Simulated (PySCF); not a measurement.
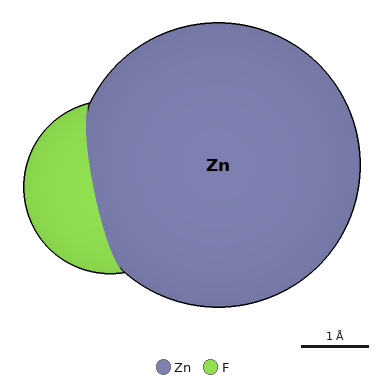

A diatomic species, drawn at its r2SCAN/3-21G (UKS) bond length. State: neutral, doublet. Singly occupied orbitals: σ↑. Program: PySCF 2.14.0; non-relativistic.

Give the equilibrium distance, the harmonic wavenumber and the dissociation energy to ground-configuration atoms with HF/pcseg-1 (UHF); M06-2X/3-21G (UKS); M06/pcseg-1 (UKS); MP2/3-21G (UHF); PBE/3-21G (UKS); PW91/3-21G (UKS); TPSS/pcseg-1 (UKS); r2SCAN/3-21G (UKS); r2SCAN/pcseg-1 (UKS).

The species is ZnF.

```json
{"level": "HF/pcseg-1 (UHF)", "r_e (Å)": "1.801", "ω_e (cm⁻¹)": "635", "D_e (eV)": "1.89"}
{"level": "M06-2X/3-21G (UKS)", "r_e (Å)": "1.697", "ω_e (cm⁻¹)": "794", "D_e (eV)": "4.11"}
{"level": "M06/pcseg-1 (UKS)", "r_e (Å)": "1.803", "ω_e (cm⁻¹)": "592", "D_e (eV)": "2.47"}
{"level": "MP2/3-21G (UHF)", "r_e (Å)": "1.710", "ω_e (cm⁻¹)": "769", "D_e (eV)": "3.83"}
{"level": "PBE/3-21G (UKS)", "r_e (Å)": "1.678", "ω_e (cm⁻¹)": "788", "D_e (eV)": "4.92"}
{"level": "PW91/3-21G (UKS)", "r_e (Å)": "1.677", "ω_e (cm⁻¹)": "791", "D_e (eV)": "4.98"}
{"level": "TPSS/pcseg-1 (UKS)", "r_e (Å)": "1.808", "ω_e (cm⁻¹)": "590", "D_e (eV)": "3.00"}
{"level": "r2SCAN/3-21G (UKS)", "r_e (Å)": "1.681", "ω_e (cm⁻¹)": "797", "D_e (eV)": "4.73"}
{"level": "r2SCAN/pcseg-1 (UKS)", "r_e (Å)": "1.793", "ω_e (cm⁻¹)": "616", "D_e (eV)": "3.09"}
```
